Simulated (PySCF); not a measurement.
# Run report: C4H5BN2O2, NMR shielding calculation

System: C4H5BN2O2.
Method: GIAO mPW1PW91/pcSseg-1 NMR shielding, non-relativistic, gas phase (PySCF 2.14.0).

The geometry comes from this level: GFN2-xTB. Figures and captions count atoms from 1; the log counts them from 0 in places.

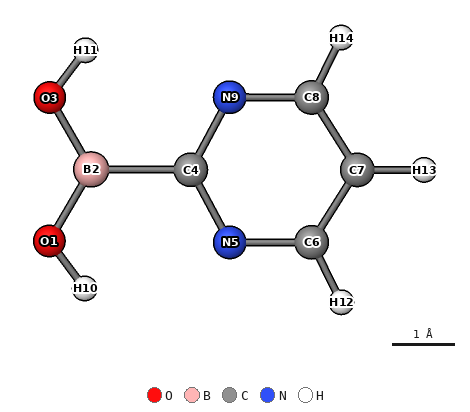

Figure 1. The structure (ball-and-stick view, seen on its broad side; atoms are numbered from 1 in the order of the input).

Input:
```
{"job": {"kind": "nmr", "xc": "mPW1PW91", "basis": "pcSseg-1", "pop": false}, "charge": 0, "multiplicity": 1}
O      2.820326    -1.042360    -0.041675
B      2.095546     0.089186    -0.067283
O      2.712991     1.281275    -0.129051
C      0.490538     0.018577    -0.021294
N     -0.085806    -1.184083     0.045366
C     -1.405438    -1.235856     0.090871
C     -2.191670    -0.092687     0.072003
C     -1.506637     1.111439    -0.007340
N     -0.187303     1.168729    -0.052912
H      2.284423    -1.835601     0.010350
H      2.105728     2.023021    -0.142132
H     -1.840806    -2.226852     0.143133
H     -3.267590    -0.137890     0.114300
H     -2.024979     2.062628    -0.036502
```

The first line tells a small driver script what to run in PySCF; the rest is the geometry in Å.

Run as:
```bash
OMP_NUM_THREADS=1 python <driver script> task.json out
```

What the program printed:
```
coarse grid: 12832 points
cycle   1  E = -439.9701019074  dE =  1.739e+00  |g| = 9.116e-01  |ddm| = 3.538e+00
cycle   2  E = -439.8152827656  dE =  1.548e-01  |g| = 1.312e+00  |ddm| = 1.564e+00
cycle   3  E = -440.1209636975  dE = -3.057e-01  |g| = 7.972e-02  |ddm| = 9.736e-01
cycle   4  E = -440.1220938384  dE = -1.130e-03  |g| = 3.916e-02  |ddm| = 1.052e-01
cycle   5  E = -440.1224114409  dE = -3.176e-04  |g| = 1.691e-02  |ddm| = 4.519e-02
cycle   6  E = -440.1224780622  dE = -6.662e-05  |g| = 4.300e-03  |ddm| = 1.637e-02
cycle   7  E = -440.1224822702  dE = -4.208e-06  |g| = 1.209e-03  |ddm| = 4.220e-03
final grid: 127304 points
cycle   8  E = -440.1920852851  dE = -4.859e-05  |g| = 5.822e-03  |ddm| = 3.225e-02
cycle   9  E = -440.1920811473  dE =  4.138e-06  |g| = 7.699e-03  |ddm| = 1.046e-02
cycle  10  E = -440.1920925394  dE = -1.139e-05  |g| = 8.521e-04  |ddm| = 5.654e-03
cycle  11  E = -440.1920926775  dE = -1.380e-07  |g| = 2.987e-04  |ddm| = 8.135e-04
cycle  12  E = -440.1920926940  dE = -1.649e-08  |g| = 1.506e-04  |ddm| = 3.721e-04
cycle  13  E = -440.1920926997  dE = -5.754e-09  |g| = 2.194e-05  |ddm| = 1.488e-04
cycle  14  E = -440.1920926998  dE = -1.007e-10  |g| = 7.604e-06  |ddm| = 2.391e-05
```

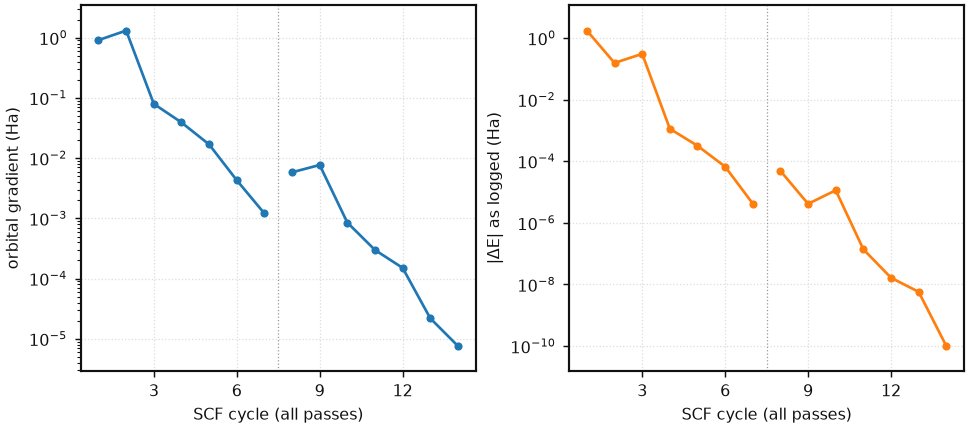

Figure 2. Convergence of the self-consistent field: orbital gradient and size of the energy change against the SCF cycle. The dotted line marks the change from a coarse to the final integration grid. The first 7 cycles use a coarse grid, the final grid takes over at cycle 8, and the field converges after 14 cycles in all.

```
converged SCF energy = -440.1920926998

GIAO shielding tensors (ppm)
atom      isotropic    diamagn.    paramagn.     s11        s22        s33       span
  0 O      221.758     385.370    -163.612     84.821    262.420    318.034    233.212
  1 B       76.715     195.394    -118.679     50.596     87.535     92.013     41.417
  2 O      221.436     385.392    -163.956     84.258    262.177    317.875    233.617
  3 C        9.843     257.531    -247.688    -73.968    -33.640    137.138    211.106
  4 N      -73.247     334.630    -407.877   -337.785   -182.669    300.713    638.498
  5 C       23.828     250.590    -226.762    -93.054     13.782    150.756    243.810
  6 C       59.935     261.680    -201.745    -57.296     59.546    177.555    234.852
  7 C       23.862     250.572    -226.709    -92.988     13.812    150.764    243.752
  8 N      -73.301     334.660    -407.960   -337.497   -182.890    300.485    637.982
  9 H       25.484      32.621      -7.137     17.515     24.002     34.935     17.420
 10 H       25.455      32.638      -7.183     17.463     23.994     34.908     17.445
 11 H       22.700      30.434      -7.733     18.663     22.495     26.943      8.281
 12 H       24.460      31.267      -6.807     22.621     23.323     27.436      4.815
 13 H       22.701      30.436      -7.735     18.662     22.499     26.942      8.279
```

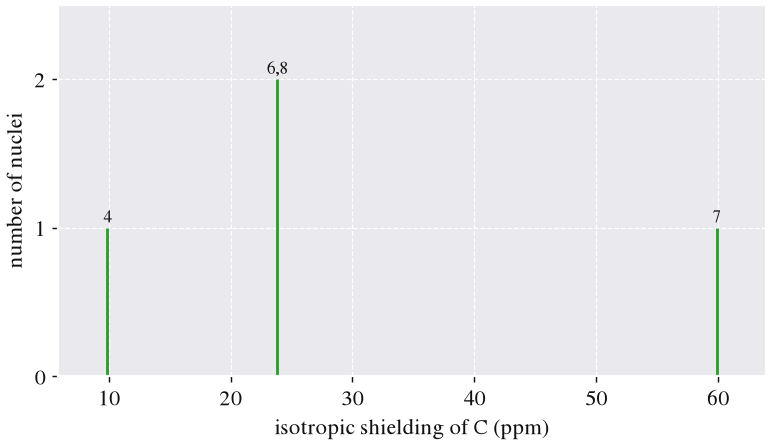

Figure 3. Isotropic shieldings of the carbon nuclei in this fixed geometry, labelled by atom number; shielding grows to the right, so chemical shift grows to the left. The least shielded is C4 (9.8 ppm), the most shielded C7 (59.9 ppm).

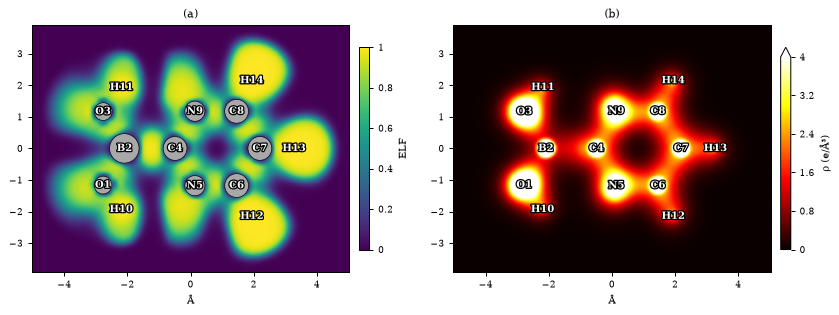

Figure 4. (a) ELF; (b) total electron density on the molecular plane. Grey discs, where drawn, cover atomic cores. The section cuts through O, B, C, N and H sites.

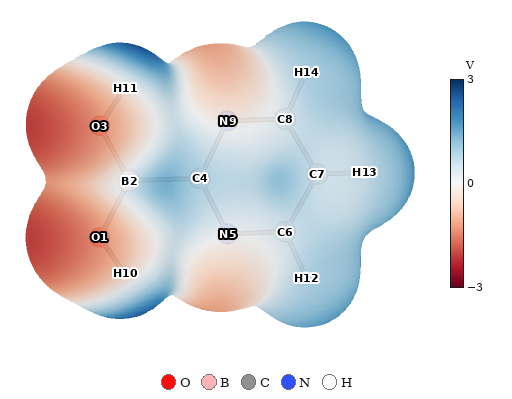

Figure 5. The electrostatic potential painted on the density surface at 0.004 e/bohr³, seen at a tilt; red is negative and blue positive. Its dipole moment is 5.21 D.

Summary:

```csv
quantity,value
outcome,converged
total energy,−440.192093 hartree
HOMO,−7.71 eV
LUMO,−1.68 eV
dipole moment,5.21 D
"isotropic shielding, O",221.4 to 221.8 ppm
"isotropic shielding, B",76.7 ppm
"isotropic shielding, C",9.8 to 59.9 ppm
"isotropic shielding, N",−73.3 to −73.2 ppm
"isotropic shielding, H",22.7 to 25.5 ppm
hardware,"1 CPU thread, shared host"
wall time,26 s
peak memory,0.79 GiB
```

Remarks:

Settings chosen away from the usual ones: mPW1PW91/pcSseg-1.

Hardware: one thread of Arm Neoverse V1. The machine was shared with other jobs.
